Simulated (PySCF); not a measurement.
**C3H10OPSi (doublet): density, localisation and related maps**

```tsv
atom	x (Å)	y (Å)	z (Å)
C	-1.4445	-1.1655	1.4439
C	-1.1262	-0.2398	0.3458
C	-1.5173	1.1997	0.6553
O	0.2928	-0.2979	0.1314
Si	1.1077	-0.2207	-1.2524
P	3.1918	-0.4778	-0.4978
H	-1.4110	-0.8198	2.4591
H	-1.4537	-2.2225	1.2615
H	-1.6086	-0.5687	-0.5848
H	-2.5874	1.2621	0.8335
H	-0.9860	1.5390	1.5408
H	-1.2553	1.8442	-0.1797
H	0.8611	1.0284	-1.9908
H	0.7671	-1.3199	-2.1649
H	3.7443	-0.3958	-1.7623
H	3.4178	0.8639	-0.2500
```

Geometry: GFN2-xTB.

These are results of PySCF, UKS B3LYP, pcH-1 on C H O P Si, non-relativistic, mean-field spin-orbit, GIAO, not measurements.

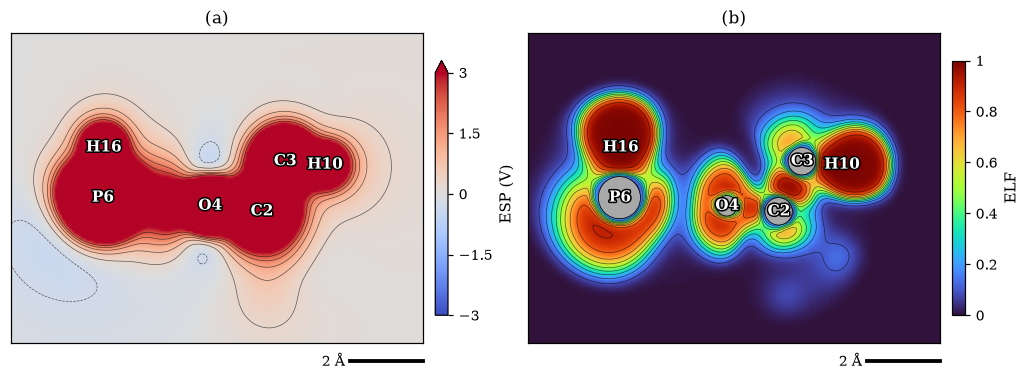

Figure 1. (a) molecular electrostatic potential; (b) electron localisation function on the plane of atoms C3, C2 and O4. Grey discs cover the atomic cores in the ELF map.

What does the map show?

Answer.
- The section cuts through C, O, P and H sites.
- C–O (1.44 Å): the ELF peaks at about 0.85 between the atoms (a polar covalent bond).
- C–H (1.09 Å): the ELF climbs to about 1 towards the hydrogen, as it does in any bond to H; a covalent bond by its length.
- C–C (1.52 Å): the ELF peaks at about 0.95 between the atoms; a covalent bond.
- P–H (1.38 Å): the ELF climbs to about 1 towards the hydrogen.
- The ELF also peaks beside P6 and O4, away from the bonds: non-bonding electrons, paired or unpaired.
- In this plane, outside the dense part of the molecule, the potential is most negative (−0.4 V) near O4.

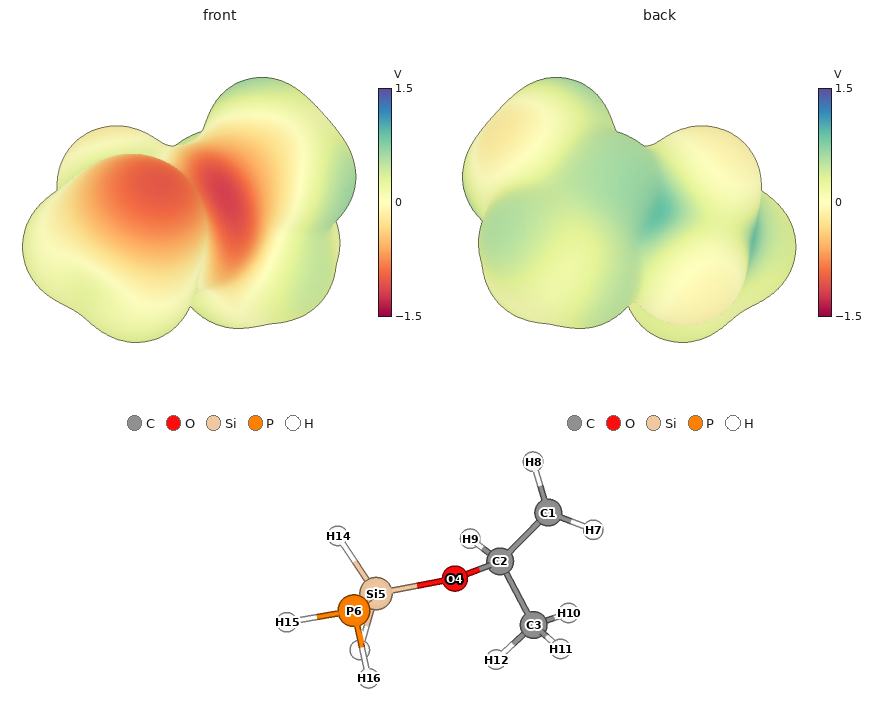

Figure 2. The electrostatic potential painted on the density surface at 0.001 e/bohr³, seen from the front and from behind; red is negative and blue positive. The bare structure is drawn below in the same view.

Which sites attract a positive test charge, and which a negative one?

Answer. A positive charge is drawn to the negative regions and a negative charge to the positive ones. The most negative region (about −1.1 V) lies over O4, the most positive (about +0.8 V) over Si5 and H9. O4 is a likely acceptor of a hydrogen bond.

The PySCF run behind this (16 atoms in its input) needed 63 s (wall time) on one thread of Arm Neoverse V2, with a peak memory of 0.97 GiB. The host was shared with other jobs, which can slow a run.
